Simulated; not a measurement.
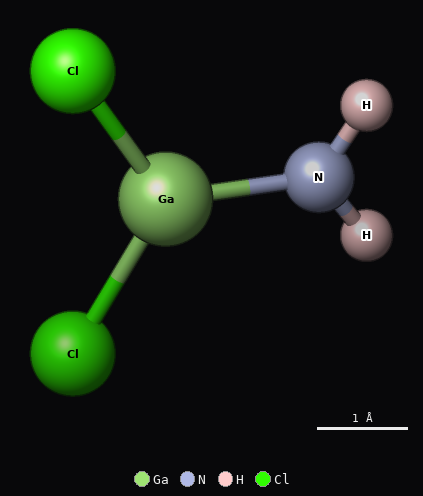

**Figure 1.** The input geometry (ball-and-stick view, seen at a tilt). Sticks mark near contacts. Bond lengths as drawn: Cl–Ga 2.13 Å, Ga–N 1.79 Å and H–N 1.01 Å.

# Molecular dynamics of GaNH₂Cl₂ (part 1 of 2)

GaNH₂Cl₂, computed with RKS r2SCAN/def2-SVP.

It belongs to a series of runs on one base structure; here: dynamics from the start.

The input
```yaml
crystal:
  periodic: [false, false, false]
  atoms:
    - { symbol: Ga, position_ang: [0.0, 0.0, 0.049269] }
    - { symbol: "N", position_ang: [0.0, 0.0, 1.837166] }
    - { symbol: H, position_ang: [-0.845441, -0.046773, 2.393959] }
    - { symbol: H, position_ang: [0.845441, 0.046773, 2.393959] }
    - { symbol: Cl, position_ang: [1.8369, 0.100134, -1.032177] }
    - { symbol: Cl, position_ang: [-1.8369, -0.100134, -1.032177] }
basis:
  gaussian: { orbitals: def2-SVP }
hamiltonian:
  xc: r2scan
md:
  timestep: 0.5
  n_steps: 166
  ensemble: nvt_langevin
  temperature: 1000.0
  initial_velocities: maxwell_boltzmann
  seed: 741087
  friction: 0.001
```

Machine: 4 threads of Arm Neoverse N1, 24 GiB of memory available, shared host.

Launched with:
```bash
dft run input.yaml --threads 4 --pin off --max-ram 5120MiB --backend cpu --events-out ev --progress --plain --runs-dir out
```

Log
```
Engine: dft, aarch64-unknown-linux-gnu
Functional definition: r2SCAN
  parameter k0 = 0.174
  parameter k1 = 0.065
  parameter a1 = 4.9479
  exchange = r2scan_x(k0 = k0, k1 = k1, a1 = a1)
  correlation = r2scan_c
1033 factors; their error is unknown
mean field evaluation 1: about -78923.6521 eV, gradient 6.4e1 eV
mean field evaluation 2: about -78882.9302 eV, gradient 1.3e2 eV
mean field evaluation 4: about -78931.2836 eV, gradient 1.0e1 eV
mean field evaluation 8: about -78931.4911 eV, gradient 1.6e-1 eV
mean field evaluation 16: about -78931.4332 eV, gradient 5.8e-5 eV
mean field -78931.43319914 eV, -2900.6766684213 hartree, gradient 3.0e-6 eV, S^2 0.000000; 0 other end points of the search recorded, 0 dependent functions left out
the calculation of the forces begins
reference -78931.43320911 eV, -2900.6766687878 hartree; 37, 37 occupied and 55, 55 virtual orbitals, 1033 factors
md step     0: t =     0.00 fs  T =   833.3 K  F+E_penalty+E_count = -78931.43319914 eV  E_kin = 0.646300 eV  (30 SCF iters)
these checks for a lower state are left out or cut short: starts, cluster_reference, orbital_swaps, neighbouring_geometries, increment
1033 factors; their error is unknown
mean field -78931.41944794 eV, -2900.6761630740 hartree, gradient 2.2e-5 eV, S^2 0.000000; 0 other end points of the search recorded, 0 dependent functions left out
the calculation of the forces begins
reference -78931.41945790 eV, -2900.6761634402 hartree; 37, 37 occupied and 55, 55 virtual orbitals, 1033 factors
md step     1: t =     0.50 fs  T =   834.8 K  F+E_penalty+E_count = -78931.41944794 eV  E_kin = 0.647410 eV  (31 SCF iters)
[... from here on the SCF iterations and repeated set-up lines of each step are left out, up to the last step ...]
md step     2: t =     1.00 fs  T =   782.3 K  F+E_penalty+E_count = -78931.38600084 eV  E_kin = 0.606701 eV  (31 SCF iters)
md step     3: t =     1.50 fs  T =   744.5 K  F+E_penalty+E_count = -78931.34730250 eV  E_kin = 0.577421 eV  (31 SCF iters)
md step     4: t =     2.00 fs  T =   699.1 K  F+E_penalty+E_count = -78931.31541327 eV  E_kin = 0.542201 eV  (31 SCF iters)
md step     5: t =     2.50 fs  T =   674.1 K  F+E_penalty+E_count = -78931.29748178 eV  E_kin = 0.522782 eV  (31 SCF iters)
md step     6: t =     3.00 fs  T =   661.8 K  F+E_penalty+E_count = -78931.29613558 eV  E_kin = 0.513237 eV  (31 SCF iters)
md step     7: t =     3.50 fs  T =   663.0 K  F+E_penalty+E_count = -78931.30905880 eV  E_kin = 0.514189 eV  (32 SCF iters)
md step     8: t =     4.00 fs  T =   690.2 K  F+E_penalty+E_count = -78931.32865745 eV  E_kin = 0.535313 eV  (32 SCF iters)
md step     9: t =     4.50 fs  T =   707.5 K  F+E_penalty+E_count = -78931.34338197 eV  E_kin = 0.548742 eV  (32 SCF iters)
md step    10: t =     5.00 fs  T =   695.8 K  F+E_penalty+E_count = -78931.34209612 eV  E_kin = 0.539629 eV  (30 SCF iters)
md step    11: t =     5.50 fs  T =   674.4 K  F+E_penalty+E_count = -78931.31752951 eV  E_kin = 0.523055 eV  (31 SCF iters)
md step    12: t =     6.00 fs  T =   615.7 K  F+E_penalty+E_count = -78931.27260820 eV  E_kin = 0.477497 eV  (31 SCF iters)
md step    13: t =     6.50 fs  T =   559.5 K  F+E_penalty+E_count = -78931.22263453 eV  E_kin = 0.433953 eV  (32 SCF iters)
md step    14: t =     7.00 fs  T =   521.8 K  F+E_penalty+E_count = -78931.19069787 eV  E_kin = 0.404690 eV  (30 SCF iters)
md step    15: t =     7.50 fs  T =   522.3 K  F+E_penalty+E_count = -78931.18941241 eV  E_kin = 0.405079 eV  (32 SCF iters)
md step    16: t =     8.00 fs  T =   555.7 K  F+E_penalty+E_count = -78931.21131733 eV  E_kin = 0.430976 eV  (32 SCF iters)
md step    17: t =     8.50 fs  T =   592.5 K  F+E_penalty+E_count = -78931.23602823 eV  E_kin = 0.459523 eV  (31 SCF iters)
md step    18: t =     9.00 fs  T =   611.1 K  F+E_penalty+E_count = -78931.24599223 eV  E_kin = 0.473955 eV  (32 SCF iters)
md step    19: t =     9.50 fs  T =   588.7 K  F+E_penalty+E_count = -78931.23621087 eV  E_kin = 0.456571 eV  (30 SCF iters)
md step    20: t =    10.00 fs  T =   564.7 K  F+E_penalty+E_count = -78931.21285571 eV  E_kin = 0.437954 eV  (32 SCF iters)
md step    21: t =    10.50 fs  T =   532.1 K  F+E_penalty+E_count = -78931.18591997 eV  E_kin = 0.412682 eV  (31 SCF iters)
md step    22: t =    11.00 fs  T =   512.4 K  F+E_penalty+E_count = -78931.16568562 eV  E_kin = 0.397360 eV  (32 SCF iters)
md step    23: t =    11.50 fs  T =   528.2 K  F+E_penalty+E_count = -78931.15804077 eV  E_kin = 0.409613 eV  (32 SCF iters)
md step    24: t =    12.00 fs  T =   528.7 K  F+E_penalty+E_count = -78931.16444647 eV  E_kin = 0.410013 eV  (32 SCF iters)
md step    25: t =    12.50 fs  T =   540.7 K  F+E_penalty+E_count = -78931.18404683 eV  E_kin = 0.419348 eV  (32 SCF iters)
md step    26: t =    13.00 fs  T =   575.3 K  F+E_penalty+E_count = -78931.21264819 eV  E_kin = 0.446178 eV  (32 SCF iters)
md step    27: t =    13.50 fs  T =   617.2 K  F+E_penalty+E_count = -78931.24203806 eV  E_kin = 0.478680 eV  (31 SCF iters)
md step    28: t =    14.00 fs  T =   638.1 K  F+E_penalty+E_count = -78931.26225826 eV  E_kin = 0.494898 eV  (32 SCF iters)
md step    29: t =    14.50 fs  T =   644.1 K  F+E_penalty+E_count = -78931.26788539 eV  E_kin = 0.499507 eV  (31 SCF iters)
md step    30: t =    15.00 fs  T =   649.7 K  F+E_penalty+E_count = -78931.25909810 eV  E_kin = 0.503870 eV  (31 SCF iters)
md step    31: t =    15.50 fs  T =   640.2 K  F+E_penalty+E_count = -78931.24222636 eV  E_kin = 0.496513 eV  (32 SCF iters)
md step    32: t =    16.00 fs  T =   611.8 K  F+E_penalty+E_count = -78931.22911910 eV  E_kin = 0.474460 eV  (32 SCF iters)
md step    33: t =    16.50 fs  T =   602.7 K  F+E_penalty+E_count = -78931.22943547 eV  E_kin = 0.467405 eV  (32 SCF iters)
md step    34: t =    17.00 fs  T =   633.3 K  F+E_penalty+E_count = -78931.24596851 eV  E_kin = 0.491181 eV  (32 SCF iters)
md step    35: t =    17.50 fs  T =   662.4 K  F+E_penalty+E_count = -78931.27137430 eV  E_kin = 0.513746 eV  (32 SCF iters)
md step    36: t =    18.00 fs  T =   699.4 K  F+E_penalty+E_count = -78931.29257410 eV  E_kin = 0.542422 eV  (32 SCF iters)
md step    37: t =    18.50 fs  T =   725.0 K  F+E_penalty+E_count = -78931.30095449 eV  E_kin = 0.562302 eV  (32 SCF iters)
md step    38: t =    19.00 fs  T =   708.8 K  F+E_penalty+E_count = -78931.29419668 eV  E_kin = 0.549735 eV  (30 SCF iters)
md step    39: t =    19.50 fs  T =   694.9 K  F+E_penalty+E_count = -78931.27677365 eV  E_kin = 0.538959 eV  (32 SCF iters)
md step    40: t =    20.00 fs  T =   666.5 K  F+E_penalty+E_count = -78931.25545994 eV  E_kin = 0.516905 eV  (32 SCF iters)
md step    41: t =    20.50 fs  T =   647.8 K  F+E_penalty+E_count = -78931.23733716 eV  E_kin = 0.502399 eV  (32 SCF iters)
md step    42: t =    21.00 fs  T =   627.9 K  F+E_penalty+E_count = -78931.22615812 eV  E_kin = 0.486991 eV  (32 SCF iters)
md step    43: t =    21.50 fs  T =   643.9 K  F+E_penalty+E_count = -78931.22268358 eV  E_kin = 0.499421 eV  (32 SCF iters)
md step    44: t =    22.00 fs  T =   631.4 K  F+E_penalty+E_count = -78931.22698433 eV  E_kin = 0.489679 eV  (32 SCF iters)
md step    45: t =    22.50 fs  T =   655.6 K  F+E_penalty+E_count = -78931.23459501 eV  E_kin = 0.508440 eV  (32 SCF iters)
md step    46: t =    23.00 fs  T =   663.7 K  F+E_penalty+E_count = -78931.23967772 eV  E_kin = 0.514746 eV  (32 SCF iters)
md step    47: t =    23.50 fs  T =   649.5 K  F+E_penalty+E_count = -78931.23782133 eV  E_kin = 0.503711 eV  (32 SCF iters)
md step    48: t =    24.00 fs  T =   618.4 K  F+E_penalty+E_count = -78931.22452350 eV  E_kin = 0.479591 eV  (32 SCF iters)
md step    49: t =    24.50 fs  T =   587.3 K  F+E_penalty+E_count = -78931.19949559 eV  E_kin = 0.455516 eV  (32 SCF iters)
md step    50: t =    25.00 fs  T =   545.4 K  F+E_penalty+E_count = -78931.16869023 eV  E_kin = 0.422978 eV  (32 SCF iters)
md step    51: t =    25.50 fs  T =   503.3 K  F+E_penalty+E_count = -78931.14253512 eV  E_kin = 0.390302 eV  (32 SCF iters)
md step    52: t =    26.00 fs  T =   477.7 K  F+E_penalty+E_count = -78931.12888321 eV  E_kin = 0.370456 eV  (31 SCF iters)
md step    53: t =    26.50 fs  T =   466.1 K  F+E_penalty+E_count = -78931.12805271 eV  E_kin = 0.361508 eV  (32 SCF iters)
md step    54: t =    27.00 fs  T =   465.1 K  F+E_penalty+E_count = -78931.13407880 eV  E_kin = 0.360689 eV  (32 SCF iters)
md step    55: t =    27.50 fs  T =   457.8 K  F+E_penalty+E_count = -78931.13811932 eV  E_kin = 0.355033 eV  (31 SCF iters)
md step    56: t =    28.00 fs  T =   433.2 K  F+E_penalty+E_count = -78931.13495216 eV  E_kin = 0.336007 eV  (32 SCF iters)
md step    57: t =    28.50 fs  T =   418.1 K  F+E_penalty+E_count = -78931.12436978 eV  E_kin = 0.324268 eV  (30 SCF iters)
md step    58: t =    29.00 fs  T =   398.9 K  F+E_penalty+E_count = -78931.10932697 eV  E_kin = 0.309371 eV  (32 SCF iters)
md step    59: t =    29.50 fs  T =   375.5 K  F+E_penalty+E_count = -78931.09369864 eV  E_kin = 0.291238 eV  (32 SCF iters)
md step    60: t =    30.00 fs  T =   340.1 K  F+E_penalty+E_count = -78931.08108536 eV  E_kin = 0.263790 eV  (32 SCF iters)
md step    61: t =    30.50 fs  T =   319.6 K  F+E_penalty+E_count = -78931.07460860 eV  E_kin = 0.247842 eV  (33 SCF iters)
md step    62: t =    31.00 fs  T =   326.0 K  F+E_penalty+E_count = -78931.07541341 eV  E_kin = 0.252826 eV  (33 SCF iters)
md step    63: t =    31.50 fs  T =   331.0 K  F+E_penalty+E_count = -78931.08293740 eV  E_kin = 0.256702 eV  (32 SCF iters)
md step    64: t =    32.00 fs  T =   344.9 K  F+E_penalty+E_count = -78931.09420468 eV  E_kin = 0.267455 eV  (32 SCF iters)
md step    65: t =    32.50 fs  T =   355.3 K  F+E_penalty+E_count = -78931.10485303 eV  E_kin = 0.275528 eV  (32 SCF iters)
md step    66: t =    33.00 fs  T =   349.8 K  F+E_penalty+E_count = -78931.11007927 eV  E_kin = 0.271274 eV  (32 SCF iters)
md step    67: t =    33.50 fs  T =   343.0 K  F+E_penalty+E_count = -78931.10679172 eV  E_kin = 0.265980 eV  (32 SCF iters)
md step    68: t =    34.00 fs  T =   313.2 K  F+E_penalty+E_count = -78931.09641719 eV  E_kin = 0.242899 eV  (32 SCF iters)
md step    69: t =    34.50 fs  T =   299.7 K  F+E_penalty+E_count = -78931.08517181 eV  E_kin = 0.232440 eV  (32 SCF iters)
md step    70: t =    35.00 fs  T =   310.0 K  F+E_penalty+E_count = -78931.08023113 eV  E_kin = 0.240398 eV  (32 SCF iters)
md step    71: t =    35.50 fs  T =   338.7 K  F+E_penalty+E_count = -78931.08584157 eV  E_kin = 0.262683 eV  (31 SCF iters)
md step    72: t =    36.00 fs  T =   361.4 K  F+E_penalty+E_count = -78931.10153041 eV  E_kin = 0.280263 eV  (32 SCF iters)
md step    73: t =    36.50 fs  T =   388.0 K  F+E_penalty+E_count = -78931.12083622 eV  E_kin = 0.300893 eV  (32 SCF iters)
md step    74: t =    37.00 fs  T =   414.1 K  F+E_penalty+E_count = -78931.13579864 eV  E_kin = 0.321161 eV  (32 SCF iters)
md step    75: t =    37.50 fs  T =   424.1 K  F+E_penalty+E_count = -78931.14283696 eV  E_kin = 0.328899 eV  (32 SCF iters)
md step    76: t =    38.00 fs  T =   414.3 K  F+E_penalty+E_count = -78931.14221223 eV  E_kin = 0.321289 eV  (30 SCF iters)
md step    77: t =    38.50 fs  T =   403.1 K  F+E_penalty+E_count = -78931.13836313 eV  E_kin = 0.312656 eV  (32 SCF iters)
md step    78: t =    39.00 fs  T =   398.8 K  F+E_penalty+E_count = -78931.13662205 eV  E_kin = 0.309279 eV  (32 SCF iters)
md step    79: t =    39.50 fs  T =   408.7 K  F+E_penalty+E_count = -78931.14056349 eV  E_kin = 0.316979 eV  (32 SCF iters)
md step    80: t =    40.00 fs  T =   421.1 K  F+E_penalty+E_count = -78931.15109950 eV  E_kin = 0.326594 eV  (32 SCF iters)
md step    81: t =    40.50 fs  T =   429.2 K  F+E_penalty+E_count = -78931.16767790 eV  E_kin = 0.332903 eV  (32 SCF iters)
md step    82: t =    41.00 fs  T =   430.5 K  F+E_penalty+E_count = -78931.18792231 eV  E_kin = 0.333902 eV  (31 SCF iters)
md step    83: t =    41.50 fs  T =   461.0 K  F+E_penalty+E_count = -78931.20894694 eV  E_kin = 0.357527 eV  (32 SCF iters)
md step    84: t =    42.00 fs  T =   471.3 K  F+E_penalty+E_count = -78931.22702934 eV  E_kin = 0.365547 eV  (32 SCF iters)
md step    85: t =    42.50 fs  T =   474.6 K  F+E_penalty+E_count = -78931.23864917 eV  E_kin = 0.368074 eV  (32 SCF iters)
md step    86: t =    43.00 fs  T =   484.8 K  F+E_penalty+E_count = -78931.24365462 eV  E_kin = 0.376003 eV  (32 SCF iters)
md step    87: t =    43.50 fs  T =   492.7 K  F+E_penalty+E_count = -78931.24381406 eV  E_kin = 0.382142 eV  (32 SCF iters)
md step    88: t =    44.00 fs  T =   472.8 K  F+E_penalty+E_count = -78931.24310306 eV  E_kin = 0.366716 eV  (32 SCF iters)
md step    89: t =    44.50 fs  T =   469.4 K  F+E_penalty+E_count = -78931.24675922 eV  E_kin = 0.364033 eV  (31 SCF iters)
md step    90: t =    45.00 fs  T =   480.2 K  F+E_penalty+E_count = -78931.25809675 eV  E_kin = 0.372414 eV  (32 SCF iters)
md step    91: t =    45.50 fs  T =   515.1 K  F+E_penalty+E_count = -78931.27565071 eV  E_kin = 0.399522 eV  (31 SCF iters)
md step    92: t =    46.00 fs  T =   540.0 K  F+E_penalty+E_count = -78931.29295856 eV  E_kin = 0.418807 eV  (32 SCF iters)
md step    93: t =    46.50 fs  T =   546.8 K  F+E_penalty+E_count = -78931.30195642 eV  E_kin = 0.424073 eV  (31 SCF iters)
md step    94: t =    47.00 fs  T =   547.3 K  F+E_penalty+E_count = -78931.30021948 eV  E_kin = 0.424454 eV  (31 SCF iters)
md step    95: t =    47.50 fs  T =   534.0 K  F+E_penalty+E_count = -78931.29056079 eV  E_kin = 0.414174 eV  (30 SCF iters)
md step    96: t =    48.00 fs  T =   520.3 K  F+E_penalty+E_count = -78931.27776810 eV  E_kin = 0.403488 eV  (30 SCF iters)
md step    97: t =    48.50 fs  T =   503.4 K  F+E_penalty+E_count = -78931.26714275 eV  E_kin = 0.390405 eV  (31 SCF iters)
md step    98: t =    49.00 fs  T =   495.9 K  F+E_penalty+E_count = -78931.26007278 eV  E_kin = 0.384615 eV  (32 SCF iters)
md step    99: t =    49.50 fs  T =   498.1 K  F+E_penalty+E_count = -78931.25601622 eV  E_kin = 0.386309 eV  (32 SCF iters)
md step   100: t =    50.00 fs  T =   494.7 K  F+E_penalty+E_count = -78931.25502740 eV  E_kin = 0.383668 eV  (32 SCF iters)
md step   101: t =    50.50 fs  T =   489.4 K  F+E_penalty+E_count = -78931.25523426 eV  E_kin = 0.379540 eV  (32 SCF iters)
md step   102: t =    51.00 fs  T =   480.4 K  F+E_penalty+E_count = -78931.25361333 eV  E_kin = 0.372608 eV  (32 SCF iters)
md step   103: t =    51.50 fs  T =   467.7 K  F+E_penalty+E_count = -78931.24696205 eV  E_kin = 0.362711 eV  (32 SCF iters)
md step   104: t =    52.00 fs  T =   450.0 K  F+E_penalty+E_count = -78931.23318220 eV  E_kin = 0.348980 eV  (32 SCF iters)
md step   105: t =    52.50 fs  T =   425.2 K  F+E_penalty+E_count = -78931.21418865 eV  E_kin = 0.329784 eV  (31 SCF iters)
md step   106: t =    53.00 fs  T =   411.5 K  F+E_penalty+E_count = -78931.19656040 eV  E_kin = 0.319158 eV  (30 SCF iters)
md step   107: t =    53.50 fs  T =   385.8 K  F+E_penalty+E_count = -78931.18548596 eV  E_kin = 0.299241 eV  (31 SCF iters)
md step   108: t =    54.00 fs  T =   392.9 K  F+E_penalty+E_count = -78931.18017470 eV  E_kin = 0.304709 eV  (30 SCF iters)
md step   109: t =    54.50 fs  T =   382.9 K  F+E_penalty+E_count = -78931.17558776 eV  E_kin = 0.296961 eV  (31 SCF iters)
md step   110: t =    55.00 fs  T =   384.2 K  F+E_penalty+E_count = -78931.16833419 eV  E_kin = 0.297975 eV  (29 SCF iters)
md step   111: t =    55.50 fs  T =   374.6 K  F+E_penalty+E_count = -78931.15756409 eV  E_kin = 0.290516 eV  (29 SCF iters)
md step   112: t =    56.00 fs  T =   359.9 K  F+E_penalty+E_count = -78931.14274743 eV  E_kin = 0.279151 eV  (30 SCF iters)
md step   113: t =    56.50 fs  T =   347.0 K  F+E_penalty+E_count = -78931.12557602 eV  E_kin = 0.269136 eV  (31 SCF iters)
md step   114: t =    57.00 fs  T =   325.8 K  F+E_penalty+E_count = -78931.10995503 eV  E_kin = 0.252664 eV  (32 SCF iters)
md step   115: t =    57.50 fs  T =   306.4 K  F+E_penalty+E_count = -78931.09920825 eV  E_kin = 0.237606 eV  (30 SCF iters)
md step   116: t =    58.00 fs  T =   299.2 K  F+E_penalty+E_count = -78931.09306602 eV  E_kin = 0.232034 eV  (32 SCF iters)
md step   117: t =    58.50 fs  T =   296.0 K  F+E_penalty+E_count = -78931.09205483 eV  E_kin = 0.229548 eV  (32 SCF iters)
md step   118: t =    59.00 fs  T =   302.5 K  F+E_penalty+E_count = -78931.09624528 eV  E_kin = 0.234613 eV  (31 SCF iters)
md step   119: t =    59.50 fs  T =   315.2 K  F+E_penalty+E_count = -78931.10310873 eV  E_kin = 0.244481 eV  (32 SCF iters)
md step   120: t =    60.00 fs  T =   332.1 K  F+E_penalty+E_count = -78931.10988017 eV  E_kin = 0.257559 eV  (31 SCF iters)
md step   121: t =    60.50 fs  T =   341.7 K  F+E_penalty+E_count = -78931.11419170 eV  E_kin = 0.264975 eV  (32 SCF iters)
md step   122: t =    61.00 fs  T =   349.2 K  F+E_penalty+E_count = -78931.11529488 eV  E_kin = 0.270804 eV  (32 SCF iters)
md step   123: t =    61.50 fs  T =   355.7 K  F+E_penalty+E_count = -78931.11588873 eV  E_kin = 0.275886 eV  (30 SCF iters)
md step   124: t =    62.00 fs  T =   345.6 K  F+E_penalty+E_count = -78931.12146166 eV  E_kin = 0.268022 eV  (31 SCF iters)
md step   125: t =    62.50 fs  T =   352.5 K  F+E_penalty+E_count = -78931.13462761 eV  E_kin = 0.273354 eV  (32 SCF iters)
md step   126: t =    63.00 fs  T =   359.5 K  F+E_penalty+E_count = -78931.15421232 eV  E_kin = 0.278805 eV  (31 SCF iters)
md step   127: t =    63.50 fs  T =   392.7 K  F+E_penalty+E_count = -78931.17543560 eV  E_kin = 0.304560 eV  (31 SCF iters)
md step   128: t =    64.00 fs  T =   420.6 K  F+E_penalty+E_count = -78931.19203994 eV  E_kin = 0.326214 eV  (32 SCF iters)
md step   129: t =    64.50 fs  T =   442.5 K  F+E_penalty+E_count = -78931.20077613 eV  E_kin = 0.343164 eV  (32 SCF iters)
md step   130: t =    65.00 fs  T =   463.0 K  F+E_penalty+E_count = -78931.20194070 eV  E_kin = 0.359046 eV  (31 SCF iters)
md step   131: t =    65.50 fs  T =   467.7 K  F+E_penalty+E_count = -78931.19887462 eV  E_kin = 0.362734 eV  (32 SCF iters)
md step   132: t =    66.00 fs  T =   465.3 K  F+E_penalty+E_count = -78931.19656515 eV  E_kin = 0.360897 eV  (31 SCF iters)
```

The r2SCAN/def2-SVP dynamics run behind this (6 atoms in its input) took 8.1 min of wall time on 4 threads of Arm Neoverse N1. The machine was shared, so the time is rough. The program was a development build.
